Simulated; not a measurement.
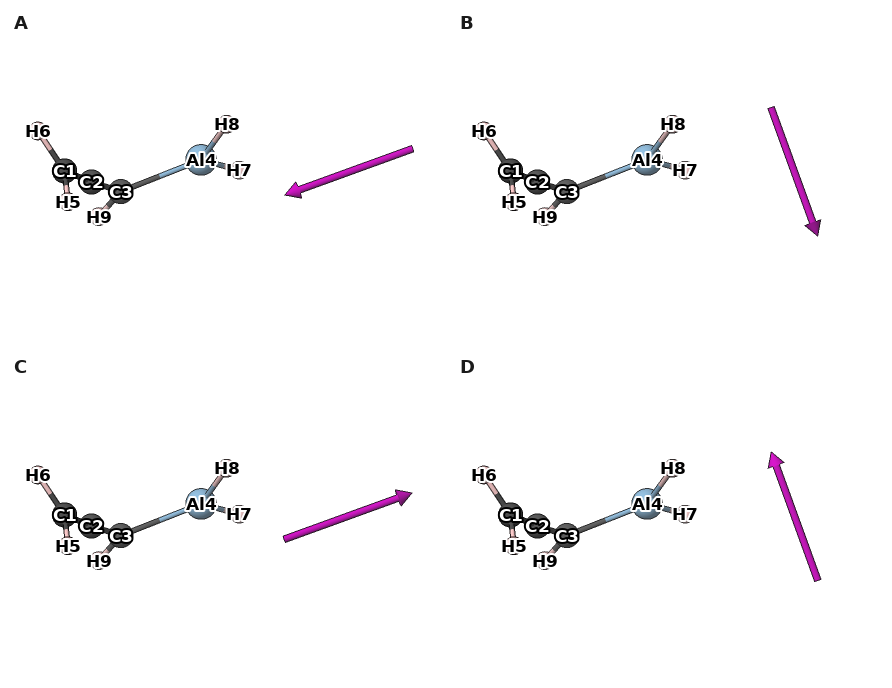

The same molecule four times, each with an arrow. The geometry was computed by an optimisation with PBE0-D4/def2-TZVP. No frequency run is at hand to confirm it as a minimum. Method: RKS PBE0-D4/def2-TZVP.

**Which arrow points along the dipole moment, from the negative to the positive end?**

A. The dipole moment is 0.58 D; it points from the side of H7 to the side of H5, H6 (the outermost atoms at the two ends).

The PBE0-D4/def2-TZVP run behind this (9 atoms in its input) took 24 s of wall time on 2 threads of Arm Neoverse V1. The host was shared with other jobs. The program was a development build.
